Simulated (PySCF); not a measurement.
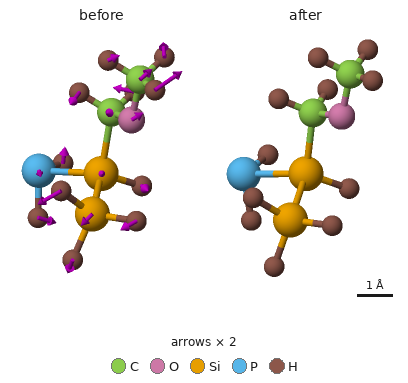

The structure of C₂H₁₁OPSi₂ before (left) and after (right) a relaxation, at one scale. The purple arrows give the displacements, 2 times their true length.

A ball-and-stick model, seen from a free direction.

The start comes from GFN2-xTB.

The calculation used PySCF, PBE0-D3(BJ)/def2-SVP geometry optimisation, gas phase. 

Question: Summarise the run.

Answer: Over 10 geometry steps the energy falls by 4.33 kcal/mol. The largest force component goes from 1.1 to 0.017 eV/Å. An H atom moves most after the best rigid fit: 0.52 Å. By element the largest moves are H 0.52 Å, C 0.26 Å, Si 0.25 Å, O 0.21 Å, P 0.12 Å. Among the contacts that change: H–P 1.381 → 1.429 Å, H–Si 1.461 → 1.493 Å, H–Si 1.480 → 1.497 Å, P–Si 2.259 → 2.274 Å. Among the angles between lasting bonds that change: Si–Si–P 116.1° → 109.2°, Si–Si–H 115.8° → 111.3°, O–C–Si 102.3° → 106.7°.

Cost: the PBE0-D3(BJ)/def2-SVP geometry optimisation behind this (17 atoms in its input) took 96 s of wall time on one thread (processor not recorded).
